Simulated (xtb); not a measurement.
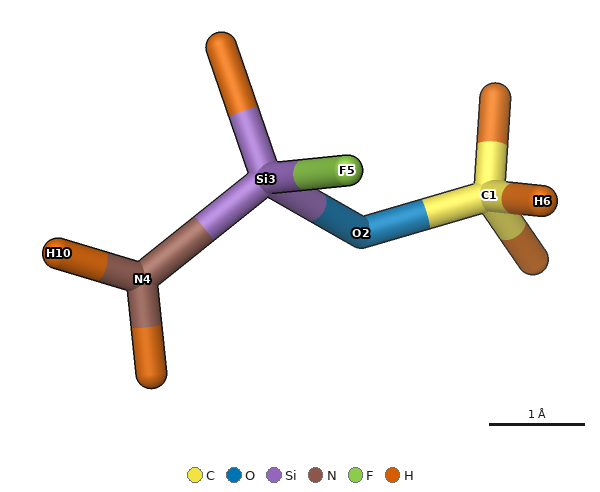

The structure as given in the input (stick view, seen at a tilt; atoms are numbered from 1 in the order of the input). Bond lengths as drawn: C–H 1.09 to 1.10 Å, C–O 1.41 Å, F–Si 1.60 Å, H–N 1.00 to 1.01 Å, H–Si 1.48 Å, N–Si 1.69 Å and O–Si 1.63 Å.

## Energy and gradient calculation, with input and output: CH₆FNOSi

CH₆FNOSi, SMILES CO[SiH](N)F, computed with GFN-FF (xtb 6.7.1).

The geometry comes from this level: PBE0-D4/def2-TZVP.

Input (mol.xyz)
```
11

C     -1.080800     1.526100    -0.345400
O     -0.479600     0.275700    -0.600100
Si     0.319100    -0.615700     0.500400
N      1.191100    -1.773400    -0.359800
F      1.216200     0.401300     1.356200
H     -0.387500     2.211900     0.150400
H     -1.973300     1.414700     0.279700
H     -1.380700     1.959000    -1.301000
H     -0.545000    -1.279100     1.499200
H      1.538200    -2.611500     0.072700
H      1.647600    -1.566000    -1.231700
```

Command:
```bash
xtb mol.xyz --grad --gfnff > xtb.out
```

Output
```
* xtb version 6.7.1
   ID    Z sym.   atoms
    1    6 C      1
    2    8 O      2
    3   14 Si     3
    4    7 N      4
    5    9 F      5
    6    1 H      6-11

           -------------------------------------------------
          |                Calculation Setup                |
           -------------------------------------------------

          program call               : xtb mol.xyz --grad --gfnff
          coordinate file            : mol.xyz
          omp threads                :                     1

          ==================== Thresholds ====================
          CN  :   150.00000
          rep :   500.00000
          disp:  2500.00000
          HB1 :   250.00000
          HB2 :   450.00000

          Pauling EN used:
          Z : 1  EN :  2.20
          Z : 6  EN :  2.55
          Z : 7  EN :  3.04
          Z : 8  EN :  3.44
          Z : 9  EN :  3.98
          Z :14  EN :  1.90
          electric field strengths (au): 0.000

           -------------------------------------------------
          |           Force Field Initialization            |
           -------------------------------------------------

          distances ...
          ----------------------------------------
          generating topology and atomic info file ...
          pair mat ...
          computing topology distances matrix with Floyd-Warshall algo ...
          making topology EEQ charges ...
          #fragments for EEQ constrain: 1
          ----------------------------------------
          generating topology and atomic info file ...
          pair mat ...
          computing topology distances matrix with Floyd-Warshall algo ...
          making topology EEQ charges ...
          #fragments for EEQ constrain: 1
          rings ...
          # BATM   46
          # H in HB   6

  atom   neighbors  erfCN metchar sp-hybrid imet pi  qest     coordinates
    1  C       4    3.53   0.00         3    0    0   0.037   -2.042416    2.883911   -0.652711
    2  O       2    1.92   0.00         3    0    0  -0.361   -0.906313    0.520997   -1.134025
    3  Si      4    3.53   0.05         3    0    0   0.486    0.603012   -1.163504    0.945619
    4  N       3    2.79   0.00         3    0    0  -0.358    2.250853   -3.351240   -0.679923
    5  F       1    0.98   0.00         0    0    0  -0.342    2.298285    0.758347    2.562847
    6  H       1    0.97   0.00         0    0    0   0.067   -0.732269    4.179885    0.284215
    7  H       1    0.97   0.00         0    0    0   0.067   -3.728997    2.673396    0.528556
    8  H       1    0.97   0.00         0    0    0   0.067   -2.609145    3.701973   -2.458534
    9  H       1    0.96   0.01         0    0    0   0.003   -1.029901   -2.417149    2.833077
   10  H       1    0.98   0.00         0    0    0   0.167    2.906777   -4.935020    0.137383
   11  H       1    0.98   0.00         0    0    0   0.167    3.113513   -2.959311   -2.327576

          #atoms :   11
          #bonds :   10
          #angl  :   16
          #tors  :   14
          #nmol  :   1
          #optfrag :   1
           -------------------------------------------------
          |                   G F N - F F                   |
          |          A general generic force-field          |
          |                  Version 1.0.3                  |
           -------------------------------------------------
          Number of HB bonds (bound hydrogen)     84
          Number of HB bonds (unbound hydrogen)   24
          Number of XB bonds                      0

 E+G (total)                   0 d,  0 h,  0 min,  0.000 sec
 distance/D3 list               ...        0 min,  0.000 sec (  0.759%)
 non bonded repulsion           ...        0 min,  0.000 sec ( 16.229%)
 dCN                            ...        0 min,  0.000 sec (  5.217%)
 EEQ energy and q               ...        0 min,  0.000 sec (  9.713%)
 D3                             ...        0 min,  0.000 sec ( 12.678%)
 EEQ gradient                   ...        0 min,  0.000 sec (  4.746%)
 bonds                          ...        0 min,  0.000 sec (  9.139%)
 bend and torsion               ...        0 min,  0.000 sec ( 13.349%)
 bonded ATM                     ...        0 min,  0.000 sec (  6.102%)
 HB/XB (incl list setup)        ...        0 min,  0.000 sec ( 17.051%)

         :::::::::::::::::::::::::::::::::::::::::::::::::::::
         ::                     SUMMARY                     ::
         :::::::::::::::::::::::::::::::::::::::::::::::::::::
         :: total energy              -1.384513195104 Eh    ::
         :: gradient norm              0.055812155440 Eh/a0 ::
         ::.................................................::
         :: bond energy               -1.361779994645 Eh    ::
         :: angle energy               0.020437944363 Eh    ::
         :: torsion energy             0.001426104103 Eh    ::
         :: repulsion energy           0.075563958301 Eh    ::
         :: electrostat energy        -0.115916506112 Eh    ::
         :: dispersion energy         -0.004138004877 Eh    ::
         :: HB energy                  0.000000000000 Eh    ::
         :: XB energy                  0.000000000000 Eh    ::
         :: bonded atm energy         -0.000106696238 Eh    ::
         :: external energy            0.000000000000 Eh    ::
         :: add. restraining           0.000000000000 Eh    ::
         :: total charge               0.000000000000 e     ::
         :::::::::::::::::::::::::::::::::::::::::::::::::::::

           -------------------------------------------------
          |                Property Printout                |
           -------------------------------------------------

molecular dipole:
                 x           y           z       tot (Debye)
 q only:       -0.484      -0.287      -0.230       1.545

           -------------------------------------------------
          | TOTAL ENERGY               -1.384513195104 Eh   |
          | GRADIENT NORM               0.055812155440 Eh/α |
           -------------------------------------------------
########################################################################
[WARNING] Runtime exception occurred
-1- gfnff_setup: Could not read topology file.
########################################################################

------------------------------------------------------------------------
------------------------------------------------------------------------
 total:
 *  cpu-time:     0 d,  0 h,  0 min,  0.002 sec
 * ratio c/w:     0.999 speedup
 SCF:
 *  cpu-time:     0 d,  0 h,  0 min,  0.000 sec
 * ratio c/w:     0.998 speedup
```

Standard error
```
normal termination of xtb
```

Results in brief

- outcome: converged
- total energy: −1.384513 hartree
- dispersion energy: −0.004138 hartree
- largest force: 1.774 eV/Å
- dipole moment: 1.54 D
- hardware: 1 thread of Intel Xeon (Granite Rapids), 64 GiB of memory available, shared host
- peak memory: 0.07 GiB
